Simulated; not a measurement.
## Geometry relaxation of CH3ClNPSi

System: CH3ClNPSi, SMILES P[Si]1(Cl)C=N1.
Method: RHF/def2-SVP.

Figures and captions count atoms from 1; the log counts them from 0 in places.

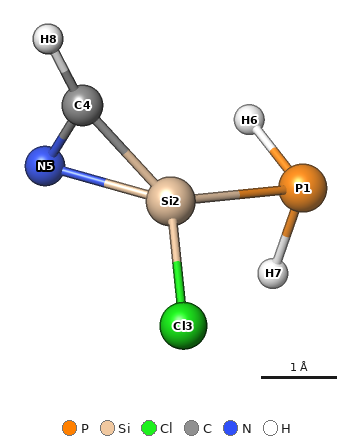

*The starting structure (ball-and-stick view, seen at a tilt; atoms are numbered from 1 in the order of the input).*

**Input**
```yaml
crystal:
  periodic: [false, false, false]
  atoms:
    - { symbol: P, position_ang: [0.719494, 1.864678, -0.199415] }
    - { symbol: Si, position_ang: [0.430993, -0.325672, 0.219995] }
    - { symbol: Cl, position_ang: [2.259194, -1.282213, 0.423527] }
    - { symbol: C, position_ang: [-1.083983, -1.114722, 0.764759] }
    - { symbol: "N", position_ang: [-0.926014, -1.305944, -0.509718] }
    - { symbol: H, position_ang: [-0.641883, 1.974574, -0.661972] }
    - { symbol: H, position_ang: [1.231799, 1.609419, -1.52434] }
    - { symbol: H, position_ang: [-1.8975, -1.477119, 1.431265] }
basis:
  gaussian: { orbitals: def2-SVP }
hamiltonian:
  xc: hf
output:
  forces: true
relax:
  f_tol: 0.003
  max_steps: 120
```

Run on 1 thread of Arm Neoverse N1, 98 GiB of memory available, shared host.

Launch command:
```bash
dft run input.yaml --threads 1 --pin off --max-ram 2560MiB --backend cpu --events-out ev --progress --plain --runs-dir out
```

**The program's output**
```
The last accepted step is kept in [file] (removed where the run ends without a failure and the disk answers)
Engine: dft, aarch64-unknown-linux-gnu
Functional definition: HF
  exchange = exact_x
  correlation = 0
1010 factors; integrals over basis functions are off by at most 2.9e-4 eV
mean field evaluation 1: about -32182.8353 eV, gradient 3.0e1 eV
mean field evaluation 2: about -32182.9082 eV, gradient 3.0e1 eV
mean field evaluation 4: about -32185.6629 eV, gradient 3.8e0 eV
mean field evaluation 8: about -32185.7341 eV, gradient 1.7e-1 eV
mean field -32185.73435993 eV, -1182.8039214530 hartree, gradient 1.1e-5 eV, S^2 0.000000; 0 other end points of the search recorded, 0 dependent functions left out
the calculation of the forces begins
reference -32185.73435993 eV, -1182.8039214530 hartree; 31, 31 occupied and 66, 66 virtual orbitals, 1010 factors
relax step   1: F+E_penalty+E_count = -32185.73435993 eV  Δ(F+E_penalty+E_count) = +0.000e0 eV  max|allowed force component| = 2.503e0 eV/Å  Δτ_max = 0.0000 Å  (40 SCF iters, accepted)
these checks for a lower state are left out or cut short: starts, cluster_reference, orbital_swaps, neighbouring_geometries, increment
1010 factors; integrals over basis functions are off by at most 2.8e-4 eV
mean field evaluation 16: about -32185.8459 eV, gradient 6.4e-4 eV
mean field -32185.84595290 eV, -1182.8080224193 hartree, gradient 3.5e-5 eV, S^2 0.000000; 0 other end points of the search recorded, 0 dependent functions left out
[... from here on the field's lines of each further geometry are left out, up to the last ...]
relax step   2: F+E_penalty+E_count = -32185.84595290 eV  Δ(F+E_penalty+E_count) = -1.116e-1 eV  max|allowed force component| = 9.164e-1 eV/Å  Δτ_max = 0.0667 Å  (39 SCF iters, accepted)
relax step   3: F+E_penalty+E_count = -32185.86824787 eV  Δ(F+E_penalty+E_count) = -2.229e-2 eV  max|allowed force component| = 2.575e-1 eV/Å  Δτ_max = 0.0833 Å  (39 SCF iters, accepted)
relax step   4: F+E_penalty+E_count = -32185.87630484 eV  Δ(F+E_penalty+E_count) = -8.057e-3 eV  max|allowed force component| = 8.299e-2 eV/Å  Δτ_max = 0.0438 Å  (40 SCF iters, accepted)
relax step   5: F+E_penalty+E_count = -32185.87700930 eV  Δ(F+E_penalty+E_count) = -7.045e-4 eV  max|allowed force component| = 6.942e-2 eV/Å  Δτ_max = 0.0109 Å  (32 SCF iters, accepted)
relax step   6: F+E_penalty+E_count = -32185.87826063 eV  Δ(F+E_penalty+E_count) = -1.251e-3 eV  max|allowed force component| = 9.065e-2 eV/Å  Δτ_max = 0.0337 Å  (39 SCF iters, accepted)
relax step   7: F+E_penalty+E_count = -32185.87912293 eV  Δ(F+E_penalty+E_count) = -8.623e-4 eV  max|allowed force component| = 9.766e-2 eV/Å  Δτ_max = 0.0337 Å  (38 SCF iters, accepted)
relax step   8: F+E_penalty+E_count = -32185.87964584 eV  Δ(F+E_penalty+E_count) = -5.229e-4 eV  max|allowed force component| = 6.926e-2 eV/Å  Δτ_max = 0.0281 Å  (39 SCF iters, accepted)
relax step   9: F+E_penalty+E_count = -32185.87992468 eV  Δ(F+E_penalty+E_count) = -2.788e-4 eV  max|allowed force component| = 3.167e-2 eV/Å  Δτ_max = 0.0175 Å  (32 SCF iters, accepted)
relax step  10: F+E_penalty+E_count = -32185.88002748 eV  Δ(F+E_penalty+E_count) = -1.028e-4 eV  max|allowed force component| = 4.066e-2 eV/Å  Δτ_max = 0.0094 Å  (31 SCF iters, accepted)
relax step  11: F+E_penalty+E_count = -32185.88003419 eV  Δ(F+E_penalty+E_count) = -6.711e-6 eV  max|allowed force component| = 3.877e-2 eV/Å  Δτ_max = 0.0050 Å  (30 SCF iters, accepted)
relax step  12: F+E_penalty+E_count = -32185.88006695 eV  Δ(F+E_penalty+E_count) = -3.276e-5 eV  max|allowed force component| = 7.484e-3 eV/Å  Δτ_max = 0.0013 Å  (30 SCF iters, accepted)
the calculation of the forces begins
reference -32185.88006924 eV, -1182.8092761715 hartree; 31, 31 occupied and 66, 66 virtual orbitals, 1010 factors
relax step  13: F+E_penalty+E_count = -32185.88006924 eV  Δ(F+E_penalty+E_count) = -2.289e-6 eV  max|allowed force component| = 1.685e-3 eV/Å  Δτ_max = 0.0015 Å  (30 SCF iters, accepted)
1010 factors; integrals over basis functions are off by at most 2.9e-4 eV
mean field evaluation 96: about -32185.8161 eV, gradient 3.7e0 eV
```

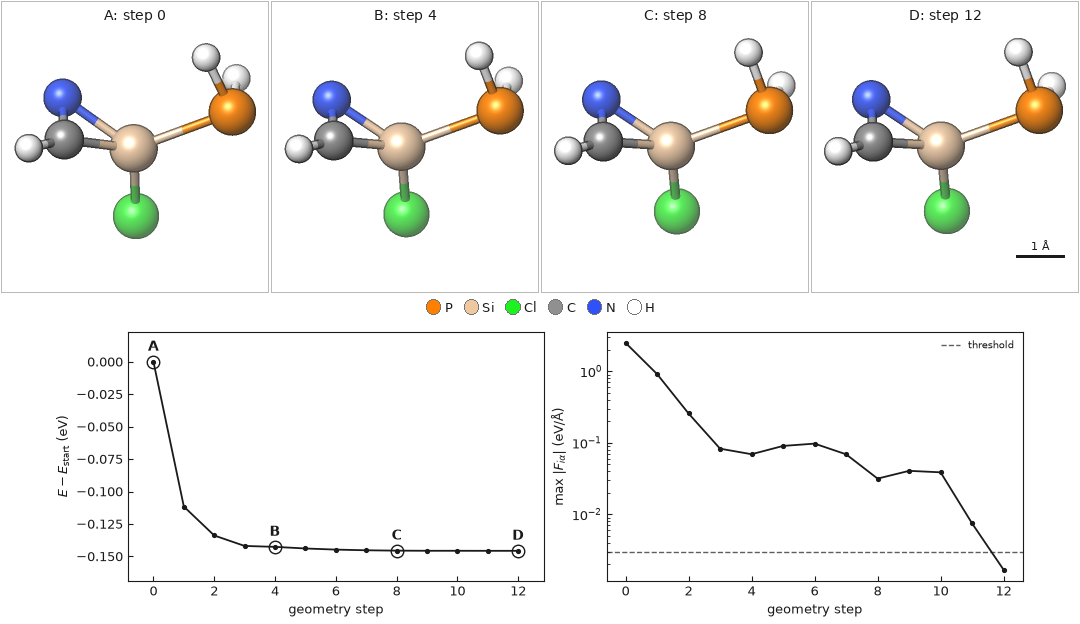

*Frames of the relaxation (ball-and-stick view, seen at a tilt) above the curves, on which the letters mark them (the first geometry is step 0 here and step 1 in the log).*

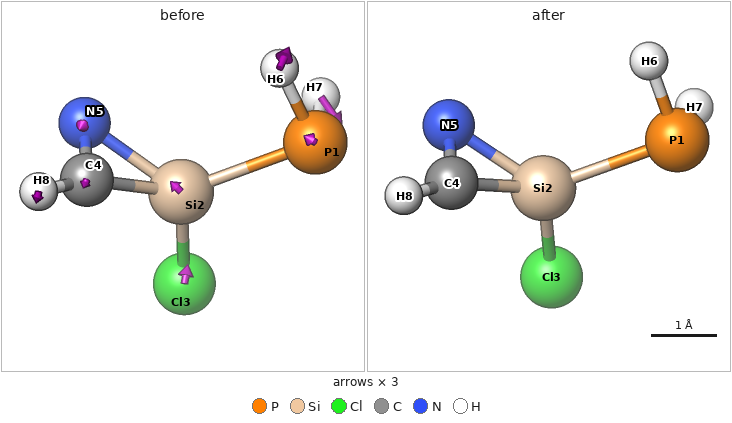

*Before (left) and after (right) the relaxation, at one scale (ball-and-stick view, seen at a tilt). The pink arrows give the displacements, magnified 3 times.*

After 12 geometry steps the energy has fallen by 0.146 eV. The largest force component goes from 2.5 to 0.0017 eV/Å. H7 moves most after the best rigid fit: 0.20 Å. By element the largest moves are H 0.20 Å, Cl 0.11 Å, Si 0.08 Å, P 0.08 Å, N 0.08 Å, C 0.05 Å. Among the contacts that change: Si2–N5 1.826 → 1.753 Å, Si2–C4 1.793 → 1.761 Å, P1–H6 1.442 → 1.411 Å, C4–N5 1.298 → 1.273 Å. Among the angles that change: Si2–P1–H6 90.7° → 94.9°, H6–P1–H7 93.1° → 96.6°, Si2–C4–H8 160.6° → 163.4°. (Atoms are counted from 1 in the order of the input.)

```
mean field -32185.88006924 eV, -1182.8092761715 hartree, gradient 1.5e-5 eV, S^2 0.000000; 1 other end points of the search recorded, 0 dependent functions left out
the calculation of the forces begins
reference -32185.88006924 eV, -1182.8092761715 hartree; 31, 31 occupied and 66, 66 virtual orbitals, 1010 factors
Total energy: -32185.88006924 eV, -1182.8092761715 hartree
Atom 0 at     0.644468     1.834610    -0.202340 Å, force    -0.000305    -0.000183    -0.000974 eV/Å
Atom 1 at     0.368135    -0.359291     0.181238 Å, force    -0.000684    -0.001452    -0.000430 eV/Å
Atom 2 at     2.223133    -1.244952     0.328796 Å, force     0.000087     0.000542    -0.000564 eV/Å
Atom 3 at    -1.079177    -1.138597     0.811810 Å, force    -0.001642     0.000710    -0.001124 eV/Å
Atom 4 at    -0.962619    -1.313754    -0.443304 Å, force     0.001685     0.000812     0.001615 eV/Å
Atom 5 at    -0.618059     2.011524    -0.807407 Å, force     0.000359    -0.000182     0.000386 eV/Å
Atom 6 at     1.374962     1.665545    -1.398276 Å, force    -0.000431    -0.000540     0.001304 eV/Å
Atom 7 at    -1.858742    -1.512084     1.473584 Å, force     0.000931     0.000294    -0.000214 eV/Å
Dipole moment:    -0.091345     0.316357     0.146038 e Å
```

**Trajectory as extended XYZ (Å, eV, eV/Å), 13 frames, from step=1 to step=13**
```
8
Properties=species:S:1:pos:R:3:forces:R:3 step=1 energy=-32185.73436
P     0.7195    1.8647   -0.1994   -0.5361  -0.2887  -1.0004
Si    0.4310   -0.3257    0.2200   -1.2894  -1.2040  -0.3531
Cl    2.2592   -1.2822    0.4235   -0.2187   0.1704  -0.0081
C    -1.0840   -1.1147    0.7648    0.2096  -0.2582  -1.5268
N    -0.9260   -1.3059   -0.5097    0.7424   1.0641   2.5032
H    -0.6419    1.9746   -0.6620    0.5656   0.0968   0.3120
H     1.2318    1.6094   -1.5243   -0.0626   0.1755   0.6293
H    -1.8975   -1.4771    1.4313    0.5892   0.2442  -0.5560
8
Properties=species:S:1:pos:R:3:forces:R:3 step=2 energy=-32185.84595
P     0.6949    1.8322   -0.2350   -0.0745   0.0414  -0.1993
Si    0.4165   -0.3522    0.2163   -0.9164  -0.5296  -0.3255
Cl    2.2428   -1.2787    0.4340   -0.0041   0.0483  -0.0344
C    -1.0771   -1.1360    0.7742    0.1512   0.0999  -0.3515
N    -0.9387   -1.2976   -0.4827    0.5896   0.3805   0.7289
H    -0.6453    2.0407   -0.6694    0.3091  -0.1041   0.0362
H     1.2738    1.6331   -1.5212   -0.1638   0.0176   0.2544
H    -1.8748   -1.4986    1.4279    0.1090   0.0462  -0.1087
8
Properties=species:S:1:pos:R:3:forces:R:3 step=3 energy=-32185.86825
P     0.6944    1.8269   -0.2235   -0.0102  -0.1054   0.1168
Si    0.3914   -0.3600    0.1865   -0.2059  -0.0834  -0.0955
Cl    2.2336   -1.2459    0.3963    0.1129  -0.0535   0.0504
C    -1.0878   -1.1182    0.7718    0.1497   0.0393   0.2575
N    -0.9048   -1.3692   -0.4570    0.1313   0.1944  -0.2094
H    -0.6278    2.0327   -0.6626   -0.0357   0.0463  -0.0945
H     1.2784    1.6353   -1.4910   -0.0045   0.0286  -0.0867
H    -1.8853   -1.4585    1.4237   -0.1375  -0.0664   0.0614
8
Properties=species:S:1:pos:R:3:forces:R:3 step=4 energy=-32185.87631
P     0.6921    1.8238   -0.2235   -0.0067   0.0086   0.0724
Si    0.3906   -0.3607    0.1931   -0.0669  -0.0361  -0.0830
Cl    2.2337   -1.2530    0.4066    0.0370  -0.0179   0.0017
C    -1.0812   -1.1283    0.7796    0.0528   0.0376   0.0638
N    -0.9210   -1.3293   -0.4651    0.0509   0.0529   0.0126
H    -0.6226    2.0353   -0.6845   -0.0424   0.0115  -0.0260
H     1.2769    1.6384   -1.4925    0.0370  -0.0182  -0.0407
H    -1.8764   -1.4832    1.4304   -0.0618  -0.0385  -0.0008
8
Properties=species:S:1:pos:R:3:forces:R:3 step=5 energy=-32185.87701
P     0.6864    1.8278   -0.2219    0.0089  -0.0197   0.0694
Si    0.3897   -0.3595    0.1915   -0.0250  -0.0333  -0.0546
Cl    2.2324   -1.2582    0.4020    0.0074   0.0178  -0.0069
C    -1.0789   -1.1289    0.7825    0.0162   0.0280   0.0661
N    -0.9223   -1.3274   -0.4632    0.0330   0.0413  -0.0016
H    -0.6247    2.0370   -0.6951   -0.0345  -0.0013  -0.0242
H     1.2835    1.6381   -1.4846    0.0342  -0.0024  -0.0435
H    -1.8742   -1.4859    1.4330   -0.0403  -0.0303  -0.0047
8
Properties=species:S:1:pos:R:3:forces:R:3 step=6 energy=-32185.87826
P     0.6764    1.8322   -0.2176   -0.0161  -0.0349   0.0321
Si    0.3837   -0.3579    0.1880    0.0907  -0.0062  -0.0055
Cl    2.2286   -1.2609    0.3866   -0.0316   0.0441  -0.0198
C    -1.0769   -1.1314    0.7919   -0.0419   0.0133   0.0363
N    -0.9334   -1.3170   -0.4582   -0.0193  -0.0120  -0.0025
H    -0.6262    2.0256   -0.7246    0.0033   0.0061  -0.0138
H     1.3092    1.6490   -1.4656    0.0107  -0.0050  -0.0081
H    -1.8692   -1.4966    1.4435    0.0042  -0.0053  -0.0187
8
Properties=species:S:1:pos:R:3:forces:R:3 step=7 energy=-32185.87912
P     0.6652    1.8329   -0.2112   -0.0192  -0.0133  -0.0376
Si    0.3766   -0.3587    0.1844    0.0977   0.0131   0.0231
Cl    2.2264   -1.2551    0.3667   -0.0368   0.0407  -0.0171
C    -1.0778   -1.1345    0.8007   -0.0405  -0.0121   0.0093
N    -0.9433   -1.3165   -0.4517   -0.0495  -0.0299  -0.0029
H    -0.6234    2.0282   -0.7566    0.0352  -0.0147   0.0138
H     1.3338    1.6533   -1.4431   -0.0065   0.0035   0.0317
H    -1.8655   -1.5066    1.4548    0.0197   0.0127  -0.0204
8
Properties=species:S:1:pos:R:3:forces:R:3 step=8 energy=-32185.87965
P     0.6578    1.8337   -0.2062   -0.0345  -0.0098  -0.0693
Si    0.3715   -0.3582    0.1819    0.0506   0.0024   0.0330
Cl    2.2254   -1.2463    0.3488   -0.0199   0.0122  -0.0097
C    -1.0793   -1.1361    0.8063   -0.0138  -0.0110  -0.0127
N    -0.9531   -1.3149   -0.4477   -0.0281  -0.0154   0.0051
H    -0.6213    2.0200   -0.7783    0.0522  -0.0031   0.0182
H     1.3542    1.6559   -1.4238   -0.0237   0.0101   0.0474
H    -1.8632   -1.5111    1.4631    0.0172   0.0147  -0.0120
8
Properties=species:S:1:pos:R:3:forces:R:3 step=9 energy=-32185.87993
P     0.6503    1.8342   -0.2039   -0.0076  -0.0057  -0.0085
Si    0.3709   -0.3589    0.1860    0.0061  -0.0054  -0.0317
Cl    2.2256   -1.2449    0.3345    0.0018   0.0011   0.0082
C    -1.0791   -1.1388    0.8090   -0.0184   0.0112   0.0015
N    -0.9558   -1.3161   -0.4450    0.0071   0.0130   0.0100
H    -0.6194    2.0148   -0.7934    0.0049  -0.0017   0.0049
H     1.3638    1.6603   -1.4098   -0.0008  -0.0015   0.0107
H    -1.8641   -1.5076    1.4669    0.0068  -0.0109   0.0048
8
Properties=species:S:1:pos:R:3:forces:R:3 step=10 energy=-32185.88003
P     0.6470    1.8345   -0.2033    0.0000  -0.0029  -0.0013
Si    0.3693   -0.3589    0.1821   -0.0061   0.0039   0.0120
Cl    2.2237   -1.2450    0.3331    0.0007  -0.0009  -0.0026
C    -1.0797   -1.1382    0.8099    0.0240   0.0187   0.0347
N    -0.9609   -1.3121   -0.4446   -0.0097  -0.0185  -0.0407
H    -0.6187    2.0127   -0.8013    0.0015   0.0000  -0.0006
H     1.3702    1.6622   -1.4033   -0.0005   0.0026   0.0016
H    -1.8588   -1.5122    1.4716   -0.0100  -0.0028  -0.0031
8
Properties=species:S:1:pos:R:3:forces:R:3 step=11 energy=-32185.88003
P     0.6454    1.8337   -0.2026    0.0007   0.0271  -0.0001
Si    0.3681   -0.3580    0.1817    0.0020  -0.0388   0.0050
Cl    2.2234   -1.2444    0.3295   -0.0089   0.0064   0.0000
C    -1.0794   -1.1383    0.8114    0.0035   0.0056  -0.0015
N    -0.9615   -1.3135   -0.4435   -0.0007   0.0008  -0.0011
H    -0.6180    2.0120   -0.8053   -0.0013  -0.0001   0.0001
H     1.3734    1.6639   -1.3997    0.0025  -0.0017  -0.0024
H    -1.8593   -1.5123    1.4726    0.0022   0.0007   0.0000
8
Properties=species:S:1:pos:R:3:forces:R:3 step=12 energy=-32185.88007
P     0.6448    1.8344   -0.2024    0.0006   0.0035  -0.0015
Si    0.3683   -0.3591    0.1815   -0.0043  -0.0075   0.0017
Cl    2.2235   -1.2446    0.3290   -0.0012   0.0008   0.0003
C    -1.0794   -1.1384    0.8114    0.0063   0.0046   0.0051
N    -0.9619   -1.3141   -0.4434   -0.0004  -0.0003  -0.0055
H    -0.6183    2.0120   -0.8062    0.0014  -0.0010   0.0000
H     1.3742    1.6645   -1.3989   -0.0009   0.0009   0.0006
H    -1.8591   -1.5116    1.4732   -0.0013  -0.0012  -0.0007
8
Properties=species:S:1:pos:R:3:forces:R:3 step=13 energy=-32185.88007
P     0.6445    1.8346   -0.2023   -0.0003  -0.0002  -0.0010
Si    0.3681   -0.3593    0.1812   -0.0007  -0.0015  -0.0004
Cl    2.2231   -1.2450    0.3288    0.0001   0.0005  -0.0006
C    -1.0792   -1.1386    0.8118   -0.0016   0.0007  -0.0011
N    -0.9626   -1.3138   -0.4433    0.0017   0.0008   0.0016
H    -0.6181    2.0115   -0.8074    0.0004  -0.0002   0.0004
H     1.3750    1.6655   -1.3983   -0.0004  -0.0005   0.0013
H    -1.8587   -1.5121    1.4736    0.0009   0.0003  -0.0002
```

**Summary**

- outcome: converged
- total energy: −32185.8801 eV
- mean-field energy: −32185.8801 eV
- largest force (length of the vector) at the end: 0.002 eV/Å
- wall time: 70 s
- peak memory: 0.19 GiB
